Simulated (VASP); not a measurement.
# Te2Mo with r2SCAN: from relaxation to properties, part 5 of 6

Aim: relax Te2Mo with r2SCAN, compute its properties on that cell and hold them against experiment. The start is a cell from a database of measured crystal structures.

VASP 6.6.1, plane waves and PAW; the level of theory is named at each step.

Still holding for the runs below: Spin-orbit coupling is off here; with elements this heavy it splits and shifts levels by tenths of an eV or more.

So far, gap on the k-mesh (eV): step 2 (full relaxation (r2SCAN)) 1.03; step 3 (second relaxation) 1.04; step 6 (total and projected DOS (r2SCAN)) 1.03. The relaxed cell has a = 3.559, c = 14.581 Å (conventional setting).

## Step 8: Independent-particle dielectric function (r2SCAN)

Level of this step: r2SCAN; plane waves and PAW (Te, Mo_sv) (VASP).

LOPTICS sums transitions from filled to empty bands. NBANDS is raised for it.

Contents of INCAR:

```
SYSTEM = Te2Mo
PREC = Accurate
ENCUT = 400
EDIFF = 1E-06
NELM = 100
ISMEAR = 0
SIGMA = 0.05
LREAL = .FALSE.
ALGO = Normal
METAGGA = R2SCAN
LASPH = .TRUE.
NBANDS = 74
LORBIT = 11
LWAVE = .FALSE.
LCHARG = .FALSE.
KPAR = 4
LOPTICS = .TRUE.
NEDOS = 1500
CSHIFT = 0.1
```

Contents of POSCAR:

```
Te2Mo
1.0
    3.5590825935      0.0000000000      0.0000000000
   -1.7795412968      3.0822559402      0.0000000000
    0.0000000000      0.0000000000     14.5810404468
Te Mo
4 2
Direct
    0.3333333333      0.6666666667      0.6270511572
    0.6666666667      0.3333333333      0.1270511572
    0.3333333333      0.6666666667      0.8729488428
    0.6666666667      0.3333333333      0.3729488428
    0.3333333333      0.6666666667      0.2500000000
    0.6666666667      0.3333333333      0.7500000000
```

Contents of KPOINTS:

```
Automatic mesh
0
Gamma
12 12 3
0 0 0
```

The projector-augmented-wave data sets are Te and Mo_sv (PBE family, release 64).

On the command line:

```sh
$ mpirun -np 4 vasp_std
```

What it wrote:

```text
[... set-up lines as in an earlier step ...]
 entering main loop
       N       E                     dE             d eps       ncg     rms          rms(c)
DAV:   1     0.232501673818E+03    0.23250E+03   -0.21457E+04  6056   0.523E+02
DAV:   2    -0.156492170452E+03   -0.38899E+03   -0.37178E+03  6604   0.180E+02
DAV:   3    -0.171379424267E+03   -0.14887E+02   -0.14650E+02  6712   0.332E+01
DAV:   4    -0.171560490179E+03   -0.18107E+00   -0.18100E+00  6592   0.370E+00
DAV:   5    -0.171564688311E+03   -0.41981E-02   -0.41980E-02  6576   0.537E-01    0.235E+01
DAV:   6    -0.155798588149E+03    0.15766E+02   -0.59244E+00  6048   0.992E+00    0.889E+00
DAV:   7    -0.155775531330E+03    0.23057E-01   -0.88112E-01  6116   0.328E+00    0.508E+00
DAV:   8    -0.155707895733E+03    0.67636E-01   -0.45481E-01  6306   0.265E+00    0.304E+00
DAV:   9    -0.155656375279E+03    0.51520E-01   -0.14184E-01  6348   0.122E+00    0.750E-01
DAV:  10    -0.155658513943E+03   -0.21387E-02   -0.96569E-03  6552   0.284E-01    0.419E-01
DAV:  11    -0.155658874196E+03   -0.36025E-03   -0.14506E-03  6472   0.127E-01    0.137E-01
DAV:  12    -0.155658788831E+03    0.85365E-04   -0.26353E-04  6386   0.449E-02    0.865E-02
DAV:  13    -0.155658798221E+03   -0.93898E-05   -0.41511E-05  6542   0.256E-02    0.211E-02
DAV:  14    -0.155658800100E+03   -0.18794E-05   -0.53288E-06  6012   0.665E-03    0.137E-02
DAV:  15    -0.155658800842E+03   -0.74213E-06   -0.62059E-07  5028   0.239E-03
   1 F= -.15565880E+03 E0= -.15565880E+03  d E =-.473220E-11
 optical routines
 imaginary and real dielectric function
 direction            1
 direction            2
 direction            3
```

It took 3.6 min on 4 MPI ranks of Intel Xeon Platinum 8488C (Sapphire Rapids), shared host; peak memory 2.2 GiB; 14 min of CPU time.

From OUTCAR (step 8):

```text
   k-points           NKPTS =     38   k-points in BZ     NKDIM =     38   number of bands    NBANDS=     74

   NELECT =      52.0000    total number of electrons

 E-fermi :   7.3457

 k-point     1 :       0.0000    0.0000    0.0000
  band No.  band energies     occupation
    ...
     22       6.0589      2.00000
     23       6.0589      2.00000
     24       6.3115      2.00000
     25       6.4833      2.00000
     26       7.1428      2.00000
     27      10.1776      0.00000
     28      10.1776      0.00000
     29      10.2508      0.00000
     30      10.2508      0.00000
     31      10.4505      0.00000
    ...

  Total        0.0518092      0.0518092     -0.0081626     -0.0000000      0.0000000     -0.0000000
  in kB        0.5189456      0.5189456     -0.0817602     -0.0000000      0.0000000     -0.0000000
  external PRESSURE =       0.3187104 kB  Pullay stress =       0.0000000 kB

 POSITION                                       TOTAL-FORCE (eV/Angst)
 -----------------------------------------------------------------------------------
     -0.00000      2.05484      9.14306         0.000000     -0.000000      0.009527
      1.77954      1.02742      1.85254        -0.000000     -0.000000      0.009527
     -0.00000      2.05484     12.72850         0.000000     -0.000000     -0.009527
      1.77954      1.02742      5.43798        -0.000000     -0.000000     -0.009527
     -0.00000      2.05484      3.64526         0.000000      0.000000      0.000000
      1.77954      1.02742     10.93578        -0.000000     -0.000000      0.000000
 -----------------------------------------------------------------------------------
    total drift:                                0.000000     -0.000000      0.000000

  FREE ENERGIE OF THE ION-ELECTRON SYSTEM (eV)
  ---------------------------------------------------
  free  energy   TOTEN  =      -155.6588008424 eV

  energy  without entropy=     -155.6588008424  energy(sigma->0) =     -155.65880084

 plasma frequency squared (from intraband transitions) (eV^2)
  --------------------------------------------------------------------------------------
       0.000      -0.000       0.000
      -0.000       0.000       0.000
       0.000       0.000       0.000

[... 8 parts as in an earlier step ...]

[... 8 further parts left out ...]
```

These are independent-particle spectra without excitons or local fields, and fine structure depends on the mesh and on CSHIFT.

This step gave:

```
SCF cycles                     : 15
bands                          : 74
irreducible k-points           : 38
Fermi energy                   : 7.346 eV
pressure                       : 0.03187 GPa
conduction bottom at k         : 0.3333, 0.3333, 0
least direct gap at k          : 0.3333, 0.3333, 0
gap on the k-mesh              : 1.044 eV
least direct gap on the k-mesh : 1.069 eV
```

The imaginary dielectric function has structure finer than the step of the table below, so its rows give means over 1 eV, whole bins alone (the curve runs from 0 to 25.0 eV). Peaks (eV: height): xx 2.8: 19.5, 9.6: 5.96; zz 4.2: 20.4, 7.4: 10.0.

Imaginary dielectric function against photon energy; means over each step:

| photon energy (eV) | xx | zz |
| --- | --- | --- |
| 1 | 3.94 | 0.219 |
| 2 | 15.2 | 3.62 |
| 3 | 17.9 | 6.11 |
| 4 | 15.0 | 14.0 |
| 5 | 11.2 | 12.7 |
| 6 | 4.54 | 6.40 |
| 7 | 2.58 | 8.88 |
| 8 | 3.84 | 7.12 |
| 9 | 5.57 | 6.34 |
| 10 | 4.34 | 3.77 |
| 11 | 2.38 | 2.21 |
| 12 | 2.19 | 2.57 |
| 13 | 1.54 | 1.61 |
| 14 | 1.18 | 0.848 |
| 15 | 0.890 | 0.665 |
| 16 | 0.621 | 0.511 |
| 17 | 0.419 | 0.420 |
| 18 | 0.349 | 0.343 |
| 19 | 0.271 | 0.258 |
| 20 | 0.219 | 0.199 |
| 21 | 0.182 | 0.157 |
| 22 | 0.138 | 0.106 |
| 23 | 0.0853 | 0.0773 |
| 24 | 0.0489 | 0.0531 |

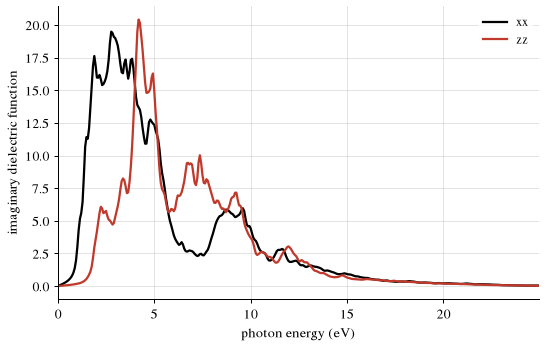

Imaginary dielectric function, plotted against photon energy.

Real dielectric function against photon energy:

| photon energy (eV) | xx | zz |
| --- | --- | --- |
| 0.0 | 18.1 | 10.6 |
| 2.5 | 13.3 | 11.7 |
| 5.0 | -3.03 | -1.99 |
| 7.5 | 0.458 | -1.48 |
| 10.0 | -2.67 | -3.68 |
| 12.5 | -1.62 | -2.15 |
| 15.0 | -0.930 | -1.11 |
| 17.5 | -0.383 | -0.438 |
| 20.0 | -0.0207 | -0.0886 |
| 22.5 | 0.182 | 0.182 |

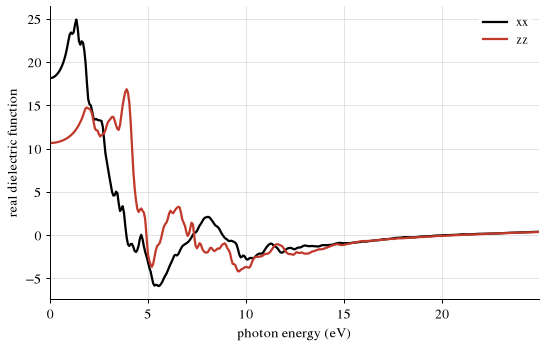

Real dielectric function against photon energy.

The mean of ε2 over directions passes 5 % of its top at 0.88 eV, against a least direct gap of 1.07 eV on this mesh; what lies under the gap is the tail of the broadening by CSHIFT.

## Step 9: Optical spectrum (r2SCAN)

LOPTICS sums transitions from filled to empty bands. The mesh is finer than in the run before.

INCAR is that of step 8.

POSCAR is that of step 8.

Contents of KPOINTS:

```
Automatic mesh
0
Gamma
13 13 3
0 0 0
```

On the command line:

```sh
$ mpirun -np 4 vasp_std
```

What it wrote:

```text
[... set-up lines as in an earlier step ...]
 entering main loop
       N       E                     dE             d eps       ncg     rms          rms(c)
DAV:   1     0.233404710104E+03    0.23340E+03   -0.21473E+04  6680   0.524E+02
DAV:   2    -0.156544197039E+03   -0.38995E+03   -0.37264E+03  7300   0.180E+02
DAV:   3    -0.171379966846E+03   -0.14836E+02   -0.14588E+02  7400   0.331E+01
DAV:   4    -0.171560494444E+03   -0.18053E+00   -0.18046E+00  7248   0.370E+00
DAV:   5    -0.171564702706E+03   -0.42083E-02   -0.42081E-02  7296   0.537E-01    0.235E+01
DAV:   6    -0.155798517124E+03    0.15766E+02   -0.58984E+00  6696   0.992E+00    0.889E+00
DAV:   7    -0.155775490035E+03    0.23027E-01   -0.84277E-01  6790   0.328E+00    0.508E+00
DAV:   8    -0.155707869872E+03    0.67620E-01   -0.45210E-01  6826   0.265E+00    0.304E+00
DAV:   9    -0.155656360409E+03    0.51509E-01   -0.13850E-01  7020   0.122E+00    0.751E-01
DAV:  10    -0.155658496464E+03   -0.21361E-02   -0.96509E-03  7246   0.284E-01    0.419E-01
DAV:  11    -0.155658857805E+03   -0.36134E-03   -0.14357E-03  7162   0.127E-01    0.137E-01
DAV:  12    -0.155658772333E+03    0.85473E-04   -0.26336E-04  7004   0.450E-02    0.860E-02
DAV:  13    -0.155658781781E+03   -0.94477E-05   -0.41606E-05  7318   0.256E-02    0.212E-02
DAV:  14    -0.155658783642E+03   -0.18612E-05   -0.53619E-06  6612   0.668E-03    0.135E-02
DAV:  15    -0.155658784387E+03   -0.74539E-06   -0.63154E-07  5526   0.241E-03
   1 F= -.15565878E+03 E0= -.15565878E+03  d E =-.394821E-11
 optical routines
 imaginary and real dielectric function
 direction            1
 direction            2
 direction            3
```

Wall time 4.5 min (4 MPI ranks); peak memory 2.3 GiB.

From OUTCAR (step 9):

```text
   k-points           NKPTS =     42   k-points in BZ     NKDIM =     42   number of bands    NBANDS=     74

   NELECT =      52.0000    total number of electrons

 E-fermi :   7.3457

 k-point     4 :       0.2308    0.0000    0.0000
  band No.  band energies     occupation
    ...
     22       5.7651      2.00000
     23       5.8039      2.00000
     24       6.2393      2.00000
     25       6.3803      2.00000
     26       6.4357      2.00000
     27       8.6233      0.00000
     28       9.0948      0.00000
     29       9.2692      0.00000
     30       9.3126      0.00000
     31       9.4981      0.00000
    ...

  Total        0.0521590      0.0521590     -0.0082742     -0.0000000      0.0000000      0.0000000
  in kB        0.5224495      0.5224495     -0.0828783     -0.0000000      0.0000000      0.0000000
  external PRESSURE =       0.3206736 kB  Pullay stress =       0.0000000 kB

 POSITION                                       TOTAL-FORCE (eV/Angst)
 -----------------------------------------------------------------------------------
     -0.00000      2.05484      9.14306         0.000000     -0.000000      0.009564
      1.77954      1.02742      1.85254         0.000000     -0.000000      0.009564
     -0.00000      2.05484     12.72850         0.000000     -0.000000     -0.009564
      1.77954      1.02742      5.43798         0.000000     -0.000000     -0.009564
     -0.00000      2.05484      3.64526        -0.000000      0.000000     -0.000000
      1.77954      1.02742     10.93578         0.000000     -0.000000     -0.000000
 -----------------------------------------------------------------------------------
    total drift:                                0.000000     -0.000000      0.000000

  FREE ENERGIE OF THE ION-ELECTRON SYSTEM (eV)
  ---------------------------------------------------
  free  energy   TOTEN  =      -155.6587843871 eV

  energy  without entropy=     -155.6587843871  energy(sigma->0) =     -155.65878439

 plasma frequency squared (from intraband transitions) (eV^2)
  --------------------------------------------------------------------------------------
       0.000      -0.000       0.000
      -0.000       0.000      -0.000
       0.000       0.000       0.000

[... 13 parts as in an earlier step ...]

[... 3 further parts left out ...]
```

This step gave:

```yaml
irreducible_k_points: 42
pressure: 0.03207 GPa
conduction_bottom_at_k: 0.2308, 0.1538, 0
least_direct_gap_at_k: 0.3077, 0.3077, 0
gap_on_the_k_mesh: 1.032 eV
least_direct_gap_on_the_k_mesh: 1.160 eV
```

Imaginary dielectric function against photon energy; read off at these points:

| photon energy (eV) | xx | zz |
| --- | --- | --- |
| 0.0 | 0 | 0 |
| 1.0 | 2.13 | 0.178 |
| 1.8 | 17.5 | 1.86 |
| 2.0 | 16.3 | 3.81 |
| 2.3 | 16.8 | 5.41 |
| 2.8 | 20.3 | 5.17 |
| 3.0 | 18.6 | 5.24 |
| 3.4 | 17.8 | 7.54 |
| 4.0 | 15.5 | 14.9 |
| 4.2 | 14.2 | 20.5 |
| 5.0 | 12.9 | 15.4 |
| 6.0 | 4.06 | 6.07 |
| 7.0 | 2.55 | 9.26 |
| 8.0 | 3.75 | 7.40 |
| 9.0 | 5.58 | 6.74 |
| 10.0 | 4.08 | 3.70 |
| 11.0 | 2.43 | 2.02 |
| 12.0 | 1.77 | 2.98 |
| 13.0 | 1.72 | 1.67 |
| 14.0 | 1.09 | 0.816 |
| 15.0 | 0.923 | 0.653 |
| 16.0 | 0.592 | 0.528 |
| 17.0 | 0.447 | 0.402 |
| 18.0 | 0.353 | 0.357 |
| 19.0 | 0.255 | 0.255 |
| 20.0 | 0.233 | 0.206 |
| 21.0 | 0.181 | 0.156 |
| 22.0 | 0.135 | 0.105 |
| 23.0 | 0.0860 | 0.0775 |
| 24.0 | 0.0490 | 0.0505 |

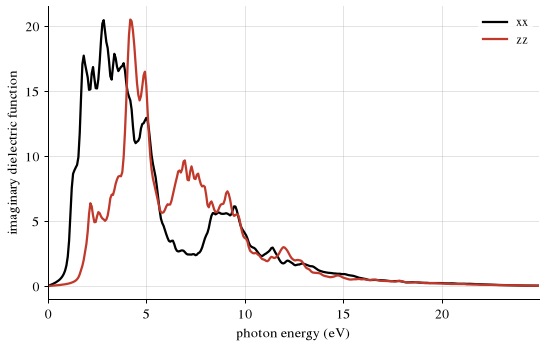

Imaginary dielectric function, plotted against photon energy.

Real dielectric function against photon energy:

| photon energy (eV) | xx | zz |
| --- | --- | --- |
| 0 | 18.1 | 10.6 |
| 2 | 15.2 | 15.1 |
| 4 | -0.733 | 16.6 |
| 6 | -4.08 | 1.95 |
| 8 | 2.01 | -2.21 |
| 10 | -2.57 | -3.63 |
| 12 | -1.47 | -1.69 |
| 14 | -1.19 | -1.54 |
| 16 | -0.776 | -0.706 |
| 18 | -0.340 | -0.398 |
| 20 | -0.0223 | -0.0828 |
| 22 | 0.139 | 0.129 |
| 24 | 0.318 | 0.296 |

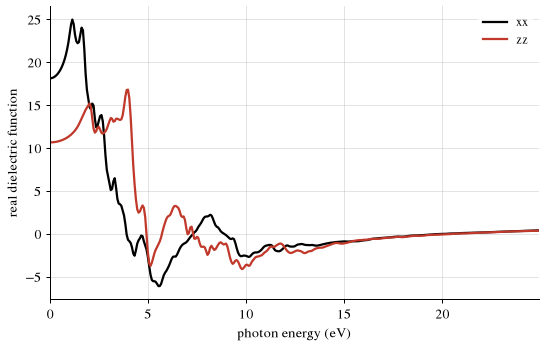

Real dielectric function, plotted against photon energy.

This mesh misses the point of the least direct gap (1.07 eV in the band run), so the true onset lies lower. The mean of ε2 over directions passes 5 % of its top at 0.88 eV, against a least direct gap of 1.16 eV on this mesh; what lies under the gap is the tail of the broadening by CSHIFT.

[end of part 5 of 6]

[Lines on the potential files, build, host, timing and source positions are cut from VASP's logs without a mark.]

[Logs are printed without paths, hosts, clocks, repeated set-up lines and the standing remarks that a program may print on its own settings, such as how far it seeks lower states.]

[Hosts, paths, dates, database ids (printed as entryN), source tags and the programs' standing remarks are cut or masked in the printed files.]

[A measured line is paired with the nearest computed mode of its activity, which favours agreement.]

[In band tables of VASP the shares of atoms and orbitals are scaled to a sum of 1 inside the atoms' spheres.]
